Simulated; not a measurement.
**B2O3: one candidate structure**

Aim: relax B2O3 from this start, tetradymite type (R-3m, No. 166), and see where it ends.

Program: an electronic-structure code. Level of theory: DFT PBE, scalar-relativistic, plane waves, PAW. These are calculated values, not measurements.

## Step 1: The structure to begin with

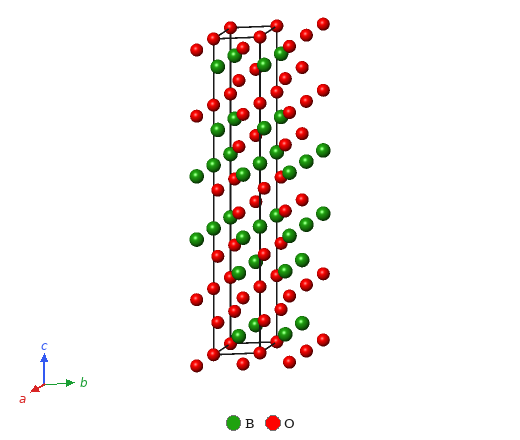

Start, viewed slightly off an axis; boron green, oxygen red. 2×2×1 cells are drawn. Atoms on the faces are drawn again on the opposite ones. The cell drawn here is the conventional one.

Structure file:

```cif
data_structure
_symmetry_space_group_name_H-M 'R-3m:H'
_symmetry_Int_Tables_number 166
_cell_length_a 2.8327
_cell_length_b 2.8327
_cell_length_c 19.6966
_cell_angle_alpha 90.000
_cell_angle_beta 90.000
_cell_angle_gamma 120.000
_cell_volume 136.88
loop_
_atom_site_label
_atom_site_type_symbol
_atom_site_symmetry_multiplicity
_atom_site_Wyckoff_symbol
_atom_site_fract_x
_atom_site_fract_y
_atom_site_fract_z
_atom_site_occupancy
B1 B 6 c 0.33333 0.66667 0.06667 1
O1 O 3 a 0.00000 0.00000 0.00000 1
O2 O 6 c 0.00000 0.00000 0.20950 1
```

## Step 2: Quick check of gap, pressure and forces

Input file input.yaml:

```yaml
crystal:
  lattice:
    - [1.4163540742, 0.817732406, 6.5655195874]
    - [-1.4163540742, 0.817732406, 6.5655195874]
    - [0.0, -1.635464812, 6.5655195874]
  atoms:
    - { symbol: B, position: [0.4, 0.4, 0.4] }
    - { symbol: B, position: [0.6, 0.6, 0.6] }
    - { symbol: O, position: [0.0, 0.0, 0.0] }
    - { symbol: O, position: [0.2095, 0.2095, 0.2095] }
    - { symbol: O, position: [0.7905, 0.7905, 0.7905] }
basis:
  ecutwfc: 420
kpoints:
  mp_grid: { grid: [6, 6, 6] }
hamiltonian:
  xc: pbe
scf:
  occupations: { method: gaussian, width: 0.1 }
  lower_state_search: "off"
output:
  forces: true
  stress: true
  eigenvalues: true
```

On the command line:

```sh
$ dft run input.yaml --threads 1 --pin off --max-ram 2560MiB --backend cpu --events-out ev --progress --plain --runs-dir out
```

The log of the run, cut to the lines that bear on the results:

```text
[...]
SCF converged after 6 iterations
Free energy (F): -2005.162723 eV
[...]
E sigma→0 (E₀):  -2005.162722 eV
Entropy (-TS):   -0.000002 eV (-0.000 meV/atom)
Fermi energy:    5.115129 eV
[...]
--- Forces (eV/Å), atoms counted from 1 ---
  atom   1  B      0.00000000     0.00000000     5.11002728
  atom   2  B      0.00000000    -0.00000000    -5.11002728
  atom   3  O     -0.00000000     0.00000000     0.00000000
  atom   4  O      0.00000000     0.00000000     8.09220015
  atom   5  O      0.00000000    -0.00000000    -8.09220015
[...]
--- Stress (GPa, compression-positive) ---
      -47.618544       0.000000       0.000000
        0.000000     -47.618544       0.000000
        0.000000       0.000000     -60.329263
  P = ⅓ Tr σ = -51.8555 GPa (-518.555 kbar)
--- Band table (eV; the first three rows and the last of 32) ---
  k-point 0: bands = ["-14.6791", "-12.8716", "-11.8414", "-2.3905", "-0.0922", "2.6843", "2.6843", "4.2485", "4.2485", "4.2747", "4.8100", "4.8100", "5.4429", "9.1550", "9.4605", "10.8850", "10.8850"]
[...]
```

It took 1.7 s on 1 thread of Arm Neoverse V1, shared host; peak memory 0.29 GiB.

The probe gives pressure -51.9 GPa, largest force 8.09 eV/Å, gap on this mesh 0.54 eV. Stress or forces are large, so a loose relaxation on a coarse mesh comes first.

(Part 1 of 4 ends here.)
